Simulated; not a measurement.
# Run report: MgO, molecular dynamics (part 1 of 2)

- system: MgO (Fm-3m, 24 atoms in the cell)
- method: DFT, PBEsol, plane waves, PAW, no spin polarisation

The structure was built on a prototype by a generator. The geometry comes from this level: r2SCAN. It belongs to a series of runs on one base structure; here: NVT, Langevin thermostat at 100 K. Figures and captions count atoms from 1; the log counts them from 0 in places.

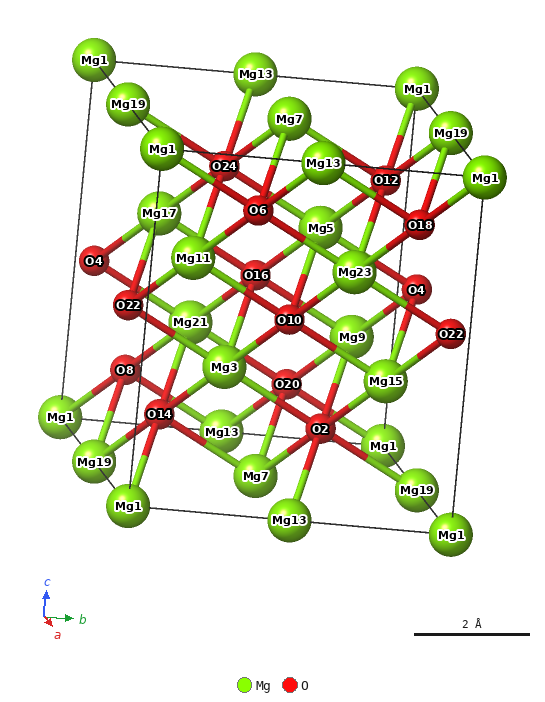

*The input geometry (ball-and-stick view of the reduced cell, seen slightly off an axis; atoms are numbered from 1 in the order of the input). An atom can appear more than once, as a periodic image.*

Near neighbours in the periodic cell (some may lie outside the picture): Mg has 6 O at 2.10 Å; O has 6 Mg at 2.10 Å.

## Input file
```yaml
crystal:
  lattice:
    - [0.0, 4.2043348337, 4.2043348337]
    - [4.2043348337, 0.0, 4.2043348337]
    - [6.3065022505, 6.3065022505, 0.0]
  atoms:
    - { symbol: Mg, position: [0.0, 0.0, 0.0] }
    - { symbol: O, position: [0.25, 0.25, 0.1666666667] }
    - { symbol: Mg, position: [0.0, 0.0, 0.3333333333] }
    - { symbol: O, position: [0.25, 0.25, 0.5] }
    - { symbol: Mg, position: [0.0, 0.0, 0.6666666667] }
    - { symbol: O, position: [0.25, 0.25, 0.8333333333] }
    - { symbol: Mg, position: [0.0, 0.5, 0.0] }
    - { symbol: O, position: [0.25, 0.75, 0.1666666667] }
    - { symbol: Mg, position: [0.0, 0.5, 0.3333333333] }
    - { symbol: O, position: [0.25, 0.75, 0.5] }
    - { symbol: Mg, position: [0.0, 0.5, 0.6666666667] }
    - { symbol: O, position: [0.25, 0.75, 0.8333333333] }
    - { symbol: Mg, position: [0.5, 0.0, 0.0] }
    - { symbol: O, position: [0.75, 0.25, 0.1666666667] }
    - { symbol: Mg, position: [0.5, 0.0, 0.3333333333] }
    - { symbol: O, position: [0.75, 0.25, 0.5] }
    - { symbol: Mg, position: [0.5, 0.0, 0.6666666667] }
    - { symbol: O, position: [0.75, 0.25, 0.8333333333] }
    - { symbol: Mg, position: [0.5, 0.5, 0.0] }
    - { symbol: O, position: [0.75, 0.75, 0.1666666667] }
    - { symbol: Mg, position: [0.5, 0.5, 0.3333333333] }
    - { symbol: O, position: [0.75, 0.75, 0.5] }
    - { symbol: Mg, position: [0.5, 0.5, 0.6666666667] }
    - { symbol: O, position: [0.75, 0.75, 0.8333333333] }
kpoints:
  mp_grid: { grid: [4, 4, 2] }
hamiltonian:
  xc: pbesol
scf:
  occupations: { method: fermi_dirac, width: 0.02 }
md:
  ensemble: nvt_langevin
  temperature: 100
  timestep: 1.5
  n_steps: 20
  initial_velocities: maxwell_boltzmann
  seed: 6534
```

Machine: 4 threads of Arm Neoverse V2, 24 GiB of memory available, shared host.

Run as:
```bash
dft run input.yaml --threads 4 --pin off --max-ram 3686MiB --backend cpu --events-out ev --progress --plain --runs-dir out
```

## The program's output
```
Warning: md: disabling space-group detection — thermal motion breaks the input geometry's symmetry, so no spatial operation reduces the k-mesh or symmetrises the density; time reversal is kept, so that k and −k are solved as one point where they differ and the mesh holds both, and exact exchange and, on two spinor components, a DFT+U term hold to it where the run has them: on two components no moment then forms, and a state that bears one, which a typed moment (crystal.atoms[].spin; refused beside efield: under a hybrid functional) reaches, can lie lower, under hf by electronvolts; crystal.symmetry.detect: false (a key that needs symmetry detection or time reversal refuses this as the deck is read) with time_reversal: false beside it drops time reversal too
Engine: dft, aarch64-unknown-linux-gnu
Pseudopotentials: kind: paw
Pseudopotential: Mg, paw, valence charge 10, recommended cutoff 420 eV (normal), Mg.paw
Pseudopotential: O, paw, valence charge 6, recommended cutoff 420 eV (normal), O.paw
Functional definition: PBEsol
  exchange = pbesol_x
  correlation = pbesol_c
Crystal: 24 atoms, lattice volume = 222.953 Å³
Basis set: ecut = 420 eV, 4329 PW (Γ), exchange–correlation on 80×80×120 points (8 copies of the dense FFT grid, shifted against one another)
Bands: 120, of which v1, the nominal top of the filled ones, is band 96 counted from 1 (95 counted from 0)
Symmetry: 1 space group operations
k-points: 20 of 32 (time reversal used)
Non-local potential: Mg, projectors of the file, l = 0: 3, l = 1: 2, l = 2: 1
Non-local potential: O, projectors of the file, l = 0: 2, l = 1: 2, l = 2: 1
PAW form: soft (Blöchl's): semilocal exchange-correlation on the pseudo side does not see the compensation charge
PAW frozen core: Mg, regenerated for the run's functional, and the local potential with it (the file was generated under x = pbe(κ = 0.804, μ = 0.2195149727645171), c = pbe(β = 0.06672455060314922))
PAW frozen core: O, regenerated for the run's functional, and the local potential with it (the file was generated under x = pbe(κ = 0.804, μ = 0.2195149727645171), c = pbe(β = 0.06672455060314922))
PAW one-centre angular grid: Mg, 110 points (default); XC on 64 Gauss nodes
PAW one-centre angular grid: O, 110 points (default); XC on 64 Gauss nodes
Initial density: superposition of atomic densities (neutral atoms: chi_scale 0, normalization atom), corrected by the library's trained network
Initial wavefunctions: pseudopotential atomic-orbital guess
Functional: x = pbesol(κ = 0.804, μ = 0.12345679012345678), c = pbesol(β = 0.046)
SCF iter   1: F=—  HF=-29710.566617 eV  |F-HF|=—  |Δ(HF+E_count)|=         —  Δρ=1.47e-2  dr2=3.80e-1  ethr=1.77e-3  ⟨swp⟩=6.0  Hψ=10109  notcnv=0  defer=31
preconditioner: auto → Resta (q_TF=auto, 2.661 Å⁻¹)  ε∞=3.4  [insulator: Δε(μ)=4.562 eV  Ē_g=15.733 eV  σ=0.020 eV  W_gap=1.00  n_scr=80 (ndim 8)  ℏωp=24.4 eV  f_vac=0.000  D(μ)=0.00/eV (n_scr^D=0)  ε∞_Penn≈3.4]
SCF iter   2: F=—  HF=-29710.451784 eV  |F-HF|=—  |Δ(HF+E_count)|=   1.15e-1  Δρ=2.21e-3  dr2=4.10e-3  ethr=1.98e-4  ⟨swp⟩=2.0  Hψ=3655  notcnv=0  defer=365
SCF iter   3: F=—  HF=-29710.451041 eV  |F-HF|=—  |Δ(HF+E_count)|=   7.43e-4  Δρ=1.09e-3  dr2=1.43e-3  ethr=2.14e-6  ⟨swp⟩=2.5  Hψ=3964  notcnv=0  defer=369
SCF iter   4: F=—  HF=-29710.451050 eV  |F-HF|=—  |Δ(HF+E_count)|=   8.62e-6  Δρ=1.73e-4  dr2=4.12e-5  ethr=7.46e-7  ⟨swp⟩=2.0  Hψ=3927  notcnv=0  defer=369
SCF iter   5: F=—  HF=-29710.450841 eV  |F-HF|=—  |Δ(HF+E_count)|=   2.09e-4  Δρ=2.32e-5  dr2=5.40e-7  ethr=2.15e-8  ⟨swp⟩=2.0  Hψ=2991  notcnv=0  defer=369
SCF iter   6: F=—  HF=-29710.450830 eV  |F-HF|=—  |Δ(HF+E_count)|=   1.10e-5  Δρ=1.07e-5  dr2=1.48e-7  ethr=1.25e-11  ⟨swp⟩=4.2  Hψ=8234  notcnv=0
SCF iter   7: F=-29710.450830 eV  HF=-29710.450830 eV  |F-HF|=1.01e-8  |Δ(HF+E_count)|=   6.82e-8  Δρ=3.05e-6  dr2=1.08e-8  ethr=1.25e-11  ⟨swp⟩=2.2  Hψ=8106  notcnv=0
SCF 1 converged in 7 iterations: F = -29710.450830 eV  dr2 = 1.08e-8
  greatest PAW one-centre occupation: 1.000 electrons in one spin orbital (limit 2), on the Mg atom at site 14 (counted from 0), in its partial waves of l = 0
md step     0: t =     0.00 fs  T =    95.8 K  F+E_penalty+E_count = -29710.45082974 eV  E_kin = 0.297298 eV  (7 SCF iters)
Initial density: handed on by an earlier stage of this run
Initial wavefunctions: those handed on with the density
iter 1 solved again at ethr=6.00e-7 eV; its pass at ethr=3.10e-3 eV (dr2=1.15e-3 eV) is discarded
SCF iter   1: F=—  HF=-29710.447235 eV  |F-HF|=—  |Δ(HF+E_count)|=         —  Δρ=9.55e-4  dr2=1.40e-3  ethr=6.00e-7  ⟨swp⟩=3.9  Hψ=11542  notcnv=0  defer=1
preconditioner: auto → Resta (q_TF=auto, 2.661 Å⁻¹)  ε∞=3.4  [insulator: Δε(μ)=4.686 eV  Ē_g=15.824 eV  σ=0.020 eV  W_gap=1.00  n_scr=80 (ndim 8)  ℏωp=24.4 eV  f_vac=0.000  D(μ)=0.00/eV (n_scr^D=0)  ε∞_Penn≈3.4]
SCF iter   2: F=—  HF=-29710.446960 eV  |F-HF|=—  |Δ(HF+E_count)|=   2.75e-4  Δρ=5.16e-4  dr2=4.23e-4  ethr=6.00e-7  ⟨swp⟩=1.4  Hψ=3154  notcnv=0
SCF iter   3: F=—  HF=-29710.446877 eV  |F-HF|=—  |Δ(HF+E_count)|=   8.32e-5  Δρ=1.76e-4  dr2=5.22e-5  ethr=2.20e-7  ⟨swp⟩=2.0  Hψ=4068  notcnv=0
SCF iter   4: F=—  HF=-29710.446697 eV  |F-HF|=—  |Δ(HF+E_count)|=   1.80e-4  Δρ=3.40e-5  dr2=1.40e-6  ethr=2.72e-8  ⟨swp⟩=2.0  Hψ=3256  notcnv=0
SCF iter   5: F=—  HF=-29710.446673 eV  |F-HF|=—  |Δ(HF+E_count)|=   2.39e-5  Δρ=8.18e-6  dr2=1.10e-7  ethr=7.30e-10  ⟨swp⟩=2.0  Hψ=3158  notcnv=0
SCF iter   6: F=-29710.446673 eV  HF=-29710.446673 eV  |F-HF|=1.03e-8  |Δ(HF+E_count)|=   1.34e-8  Δρ=3.40e-6  dr2=1.81e-8  ethr=1.25e-11  ⟨swp⟩=4.0  Hψ=8240  notcnv=0
SCF 2 converged in 6 iterations: F = -29710.446673 eV  dr2 = 1.81e-8
  greatest PAW one-centre occupation: 1.000 electrons in one spin orbital (limit 2), on the Mg atom at site 2 (counted from 0), in its partial waves of l = 0
md step     1: t =     1.50 fs  T =   100.3 K  F+E_penalty+E_count = -29710.44667329 eV  E_kin = 0.311022 eV  (6 SCF iters)
[... from here on the SCF iterations and repeated set-up lines of each step are left out, up to the last step ...]
SCF 3 converged in 6 iterations: F = -29710.434409 eV  dr2 = 1.75e-8
md step     2: t =     3.00 fs  T =    94.1 K  F+E_penalty+E_count = -29710.43440875 eV  E_kin = 0.291957 eV  (6 SCF iters)
SCF 4 converged in 6 iterations: F = -29710.414780 eV  dr2 = 1.72e-8
md step     3: t =     4.50 fs  T =    90.8 K  F+E_penalty+E_count = -29710.41477953 eV  E_kin = 0.281757 eV  (6 SCF iters)
SCF 5 converged in 6 iterations: F = -29710.388807 eV  dr2 = 1.52e-8
md step     4: t =     6.00 fs  T =    85.9 K  F+E_penalty+E_count = -29710.38880650 eV  E_kin = 0.266463 eV  (6 SCF iters)
SCF 6 converged in 4 iterations: F = -29710.357931 eV  dr2 = 1.59e-8
md step     5: t =     7.50 fs  T =    78.8 K  F+E_penalty+E_count = -29710.35793076 eV  E_kin = 0.244509 eV  (4 SCF iters)
SCF 7 converged in 4 iterations: F = -29710.324680 eV  dr2 = 1.90e-8
md step     6: t =     9.00 fs  T =    66.8 K  F+E_penalty+E_count = -29710.32468020 eV  E_kin = 0.207256 eV  (4 SCF iters)
SCF 8 converged in 5 iterations: F = -29710.291911 eV  dr2 = 2.10e-9
md step     7: t =    10.50 fs  T =    55.4 K  F+E_penalty+E_count = -29710.29191110 eV  E_kin = 0.171970 eV  (5 SCF iters)
SCF 9 converged in 4 iterations: F = -29710.261753 eV  dr2 = 1.39e-8
md step     8: t =    12.00 fs  T =    43.9 K  F+E_penalty+E_count = -29710.26175350 eV  E_kin = 0.136288 eV  (4 SCF iters)
SCF 10 converged in 4 iterations: F = -29710.235906 eV  dr2 = 2.05e-8
md step     9: t =    13.50 fs  T =    39.7 K  F+E_penalty+E_count = -29710.23590568 eV  E_kin = 0.123213 eV  (4 SCF iters)
SCF 11 converged in 6 iterations: F = -29710.214776 eV  dr2 = 5.18e-9
md step    10: t =    15.00 fs  T =    34.2 K  F+E_penalty+E_count = -29710.21477567 eV  E_kin = 0.105992 eV  (6 SCF iters)
SCF 12 converged in 4 iterations: F = -29710.199349 eV  dr2 = 1.79e-8
md step    11: t =    16.50 fs  T =    33.5 K  F+E_penalty+E_count = -29710.19934869 eV  E_kin = 0.103874 eV  (4 SCF iters)
SCF 13 converged in 4 iterations: F = -29710.189927 eV  dr2 = 1.86e-8
md step    12: t =    18.00 fs  T =    30.0 K  F+E_penalty+E_count = -29710.18992717 eV  E_kin = 0.092918 eV  (4 SCF iters)
SCF 14 converged in 4 iterations: F = -29710.186824 eV  dr2 = 1.67e-8
md step    13: t =    19.50 fs  T =    31.5 K  F+E_penalty+E_count = -29710.18682418 eV  E_kin = 0.097582 eV  (4 SCF iters)
SCF 15 converged in 5 iterations: F = -29710.188864 eV  dr2 = 3.77e-9
md step    14: t =    21.00 fs  T =    38.9 K  F+E_penalty+E_count = -29710.18886377 eV  E_kin = 0.120695 eV  (5 SCF iters)
SCF 16 converged in 4 iterations: F = -29710.194901 eV  dr2 = 2.34e-8
md step    15: t =    22.50 fs  T =    46.0 K  F+E_penalty+E_count = -29710.19490070 eV  E_kin = 0.142834 eV  (4 SCF iters)
SCF 17 converged in 5 iterations: F = -29710.203778 eV  dr2 = 3.73e-9
md step    16: t =    24.00 fs  T =    50.1 K  F+E_penalty+E_count = -29710.20377793 eV  E_kin = 0.155545 eV  (5 SCF iters)
SCF 18 converged in 5 iterations: F = -29710.213515 eV  dr2 = 3.79e-9
md step    17: t =    25.50 fs  T =    57.2 K  F+E_penalty+E_count = -29710.21351453 eV  E_kin = 0.177448 eV  (5 SCF iters)
SCF 19 converged in 5 iterations: F = -29710.221315 eV  dr2 = 4.36e-9
md step    18: t =    27.00 fs  T =    62.2 K  F+E_penalty+E_count = -29710.22131530 eV  E_kin = 0.192888 eV  (5 SCF iters)
SCF 20 converged in 5 iterations: F = -29710.225383 eV  dr2 = 8.81e-9
md step    19: t =    28.50 fs  T =    62.7 K  F+E_penalty+E_count = -29710.22538273 eV  E_kin = 0.194466 eV  (5 SCF iters)
iter 1 solved again at ethr=2.88e-7 eV; its pass at ethr=3.10e-3 eV (dr2=5.53e-4 eV) is discarded
SCF iter   1: F=—  HF=-29710.225813 eV  |F-HF|=—  |Δ(HF+E_count)|=         —  Δρ=7.32e-4  dr2=8.14e-4  ethr=2.88e-7  ⟨swp⟩=3.9  Hψ=11511  notcnv=0
preconditioner: auto → Resta (q_TF=auto, 2.661 Å⁻¹)  ε∞=3.4  [insulator: Δε(μ)=4.656 eV  Ē_g=15.808 eV  σ=0.020 eV  W_gap=1.00  n_scr=80 (ndim 8)  ℏωp=24.4 eV  f_vac=0.000  D(μ)=0.00/eV (n_scr^D=0)  ε∞_Penn≈3.4]
SCF iter   2: F=—  HF=-29710.225672 eV  |F-HF|=—  |Δ(HF+E_count)|=   1.41e-4  Δρ=3.95e-4  dr2=2.46e-4  ethr=2.88e-7  ⟨swp⟩=2.0  Hψ=4058  notcnv=0
SCF iter   3: F=—  HF=-29710.225624 eV  |F-HF|=—  |Δ(HF+E_count)|=   4.79e-5  Δρ=1.32e-4  dr2=2.85e-5  ethr=1.28e-7  ⟨swp⟩=2.0  Hψ=3985  notcnv=0
SCF iter   4: F=—  HF=-29710.225532 eV  |F-HF|=—  |Δ(HF+E_count)|=   9.23e-5  Δρ=2.46e-5  dr2=8.08e-7  ethr=1.48e-8  ⟨swp⟩=2.0  Hψ=3282  notcnv=0
SCF iter   5: F=—  HF=-29710.225506 eV  |F-HF|=—  |Δ(HF+E_count)|=   2.57e-5  Δρ=5.72e-6  dr2=5.15e-8  ethr=4.21e-10  ⟨swp⟩=2.0  Hψ=3571  notcnv=0
SCF iter   6: F=-29710.225506 eV  HF=-29710.225506 eV  |F-HF|=8.56e-9  |Δ(HF+E_count)|=   2.90e-9  Δρ=2.79e-6  dr2=1.26e-8  ethr=1.25e-11  ⟨swp⟩=4.0  Hψ=7278  notcnv=0
SCF 21 converged in 6 iterations: F = -29710.225506 eV  dr2 = 1.26e-8
md step    20: t =    30.00 fs  T =    69.1 K  F+E_penalty+E_count = -29710.22550631 eV  E_kin = 0.214291 eV  (6 SCF iters)
```

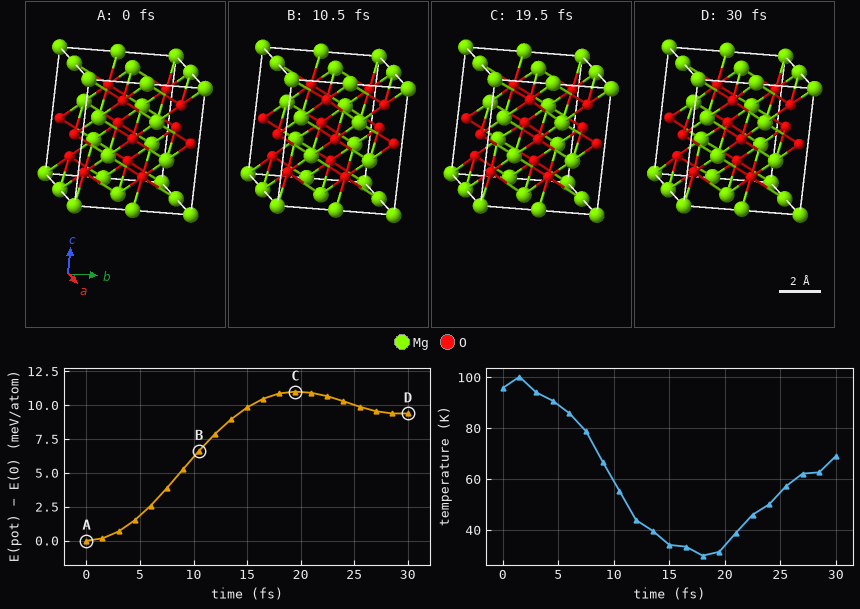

*Frames of the molecular dynamics (ball-and-stick, reduced simulation cell, seen slightly off an axis) above the curves, on which the letters mark them.*

The trajectory kept here has 21 frames over 30 fs. The temperature starts at 96 K, ranges from 30 to 100 K and averages 47 K over the second half. The potential energy ends 9.4 meV/atom above its first value. With the common drift removed, the root-mean-square displacement is 0.05 Å, and Mg21 has moved furthest (0.09 Å).

```
SCF converged after 6 iterations
Free energy (F): -29710.225506 eV
Harris-Foulkes:  -29710.225506 eV  (|F-HF|=8.56e-9)
Internal energy: -29710.225506 eV  (E = F + TS)
E sigma→0 (E₀):  -29710.225506 eV
Fermi energy:    10.434455 eV
--- Per-component energies (eV) ---
  E_band       = -3491.541884
  E_kinetic    = 3062.233583
  E_local      = -19184.882182  (includes V_loc(G=0)·N_el)
  E_nonlocal   = 1725.228627
  E_hartree    = 6624.021656
  E_xc         = -1247.750904
  E_vxc        = -1607.790967  (∫ρ·V_xc dr)
  E_paw        = -5196.815592  (= ΣΔE_a)
  E_vpaw       = -734.405657  (= ΣTr[D̂ρ^β])
  E_aug_tail   = 0.030089  (compensation charges beyond the density's cutoff)
  E_ewald      = -15493.420585
  E_core_change = 1.129802  (= ΣΔE_core)
  E_smearing   = -0.000000  (= −TS)
  E_closure    = 0.000000  (closes the sum)
  Σ components = -29710.225506   (vs F -29710.225506, Δ=0.00e0)
--- Forces (eV/Å), atoms counted from 1 ---
  atom   1  Mg    -0.07729416    -0.02572028    -0.02727063
  atom   2  O     -0.12181928     0.24891440     0.03781495
  atom   3  Mg     0.12743178    -0.14935547    -0.09981590
  atom   4  O     -0.40491595    -0.11777665    -0.27493582
  atom   5  Mg    -0.00686152     0.17887683    -0.12236080
  atom   6  O     -0.10224145    -0.08630847    -0.41318977
  atom   7  Mg     0.18491732     0.05402339    -0.02751852
  atom   8  O      0.20566484    -0.06749158     0.78543679
  atom   9  Mg     0.14096076     0.05946057    -0.30253126
  atom  10  O      0.08170059    -0.03216981     0.05985928
  atom  11  Mg    -0.06831547     0.50263667    -0.06543495
  atom  12  O     -0.10121384     0.06498718    -0.13007078
  atom  13  Mg    -0.41102980    -0.34685607     0.31232076
  atom  14  O     -0.19317022    -0.44212661    -0.09786845
  atom  15  Mg    -0.01771282     0.18713816    -0.17404153
  atom  16  O     -0.14209543    -0.46629411    -0.06842373
  atom  17  Mg     0.51685278    -0.22382932    -0.22523145
  atom  18  O     -0.11306507     0.04570774    -0.14064553
  atom  19  Mg    -0.13650266     0.16610260     0.11075293
  atom  20  O     -0.17296597    -0.48954268    -0.08321161
  atom  21  Mg     0.26004406     0.13638028     0.83166550
  atom  22  O      0.37607695    -0.00230667     0.15924558
  atom  23  Mg     0.12791433     0.38650694     0.02496030
  atom  24  O      0.04767265     0.41908777    -0.06946804
  max |Σ_I F_I| component: 4.48e-5 eV/Å
--- MD trajectory: 20 steps, t = 0.0 → 30.0 fs ---
  final state: T = 69.1 K   F+E_penalty+E_count = -29710.22550631 eV   E_kin = 0.214291 eV
```

## File md.tsv
```
# step	time_fs	lagrangian_ev	e_kin_ev	conserved_ev	temperature_k	n_scf	instantaneous_pressure_gpa	pulay_correction_pressure_gpa	volume_ang3	basis_selection	selection_volumetric_strain	selection_max_deviatoric_strain	pulay_correction_read	pulay_correction_kernel_widenings	a_ang	b_ang	c_ang	alpha_deg	beta_deg	gamma_deg	quantum_kinetic_energy_ev	gyration_radius_ang	target_temperature_k	e_deformation_potential
0	0.000000	-2.9710450830e4	2.9729799754e-1	nan	95.8333	7	nan	nan	nan	nan	nan	nan	nan	nan	nan	nan	nan	nan	nan	nan	nan	nan	nan	0.0000000000e0
1	1.500000	-2.9710446673e4	3.1102198265e-1	nan	100.2572	6	nan	nan	nan	nan	nan	nan	nan	nan	nan	nan	nan	nan	nan	nan	nan	nan	nan	0.0000000000e0
2	3.000000	-2.9710434409e4	2.9195738174e-1	nan	94.1118	6	nan	nan	nan	nan	nan	nan	nan	nan	nan	nan	nan	nan	nan	nan	nan	nan	nan	0.0000000000e0
3	4.500000	-2.9710414780e4	2.8175668195e-1	nan	90.8236	6	nan	nan	nan	nan	nan	nan	nan	nan	nan	nan	nan	nan	nan	nan	nan	nan	nan	0.0000000000e0
4	6.000000	-2.9710388807e4	2.6646296264e-1	nan	85.8937	6	nan	nan	nan	nan	nan	nan	nan	nan	nan	nan	nan	nan	nan	nan	nan	nan	nan	0.0000000000e0
5	7.500000	-2.9710357931e4	2.4450892132e-1	nan	78.8169	4	nan	nan	nan	nan	nan	nan	nan	nan	nan	nan	nan	nan	nan	nan	nan	nan	nan	0.0000000000e0
6	9.000000	-2.9710324680e4	2.0725614009e-1	nan	66.8085	4	nan	nan	nan	nan	nan	nan	nan	nan	nan	nan	nan	nan	nan	nan	nan	nan	nan	0.0000000000e0
7	10.500000	-2.9710291911e4	1.7196987622e-1	nan	55.4341	5	nan	nan	nan	nan	nan	nan	nan	nan	nan	nan	nan	nan	nan	nan	nan	nan	nan	0.0000000000e0
8	12.000000	-2.9710261753e4	1.3628751261e-1	nan	43.9320	4	nan	nan	nan	nan	nan	nan	nan	nan	nan	nan	nan	nan	nan	nan	nan	nan	nan	0.0000000000e0
9	13.500000	-2.9710235906e4	1.2321344195e-1	nan	39.7176	4	nan	nan	nan	nan	nan	nan	nan	nan	nan	nan	nan	nan	nan	nan	nan	nan	nan	0.0000000000e0
10	15.000000	-2.9710214776e4	1.0599201442e-1	nan	34.1663	6	nan	nan	nan	nan	nan	nan	nan	nan	nan	nan	nan	nan	nan	nan	nan	nan	nan	0.0000000000e0
11	16.500000	-2.9710199349e4	1.0387410376e-1	nan	33.4836	4	nan	nan	nan	nan	nan	nan	nan	nan	nan	nan	nan	nan	nan	nan	nan	nan	nan	0.0000000000e0
12	18.000000	-2.9710189927e4	9.2917722949e-2	nan	29.9518	4	nan	nan	nan	nan	nan	nan	nan	nan	nan	nan	nan	nan	nan	nan	nan	nan	nan	0.0000000000e0
13	19.500000	-2.9710186824e4	9.7582220469e-2	nan	31.4554	4	nan	nan	nan	nan	nan	nan	nan	nan	nan	nan	nan	nan	nan	nan	nan	nan	nan	0.0000000000e0
14	21.000000	-2.9710188864e4	1.2069528785e-1	nan	38.9059	5	nan	nan	nan	nan	nan	nan	nan	nan	nan	nan	nan	nan	nan	nan	nan	nan	nan	0.0000000000e0
15	22.500000	-2.9710194901e4	1.4283388796e-1	nan	46.0422	4	nan	nan	nan	nan	nan	nan	nan	nan	nan	nan	nan	nan	nan	nan	nan	nan	nan	0.0000000000e0
```

The PBEsol dynamics run behind this (24 atoms in its input) took 2.5 min of wall time on 4 threads of Arm Neoverse V2. The machine was shared with other jobs. The program was a development build.
